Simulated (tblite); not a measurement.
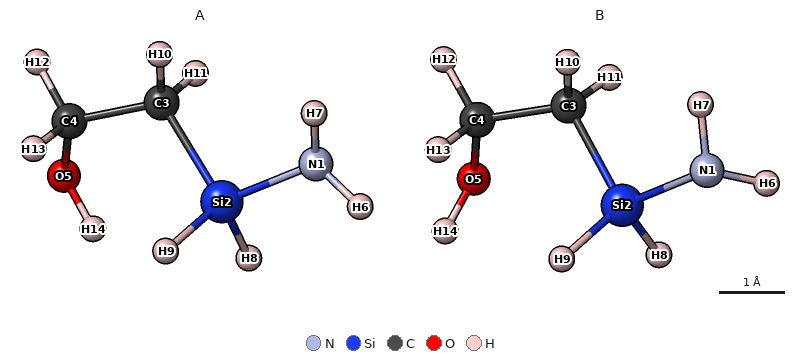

Two geometries of C$_{2}$H$_{9}$NOSi, drawn at one scale. One is the start of a relaxation, the other its converged end. A ball-and-stick model, seen at a tilt.

These are results of GFN2-xTB geometry optimisation, gas phase (tblite), not measurements. 

**Which geometry has the lower energy?**

Structure A is the relaxed one. After 95 geometry steps the energy has fallen by 0.485 eV. The largest move after the best rigid fit is that of H14, 0.75 Å. Largest moves by element: H 0.75 Å, N 0.44 Å, O 0.16 Å, C 0.13 Å, Si 0.06 Å. Among the contacts that change: N1–Si2 1.814 → 1.720 Å, Si2–C3 1.852 → 1.902 Å, N1–H7 1.049 → 1.007 Å, C3–H10 1.126 → 1.091 Å. Among the angles between lasting bonds that change: Si2–N1–H7 109.5° → 119.6°, N1–Si2–H9 107.9° → 115.9°, Si2–N1–H6 112.3° → 118.7°. Groups turn about C4–O5 by about 60°. Cost: 1.7 s on 1 thread of Intel(R) Xeon(R) Processor @ 2.50GHz, on a shared host.
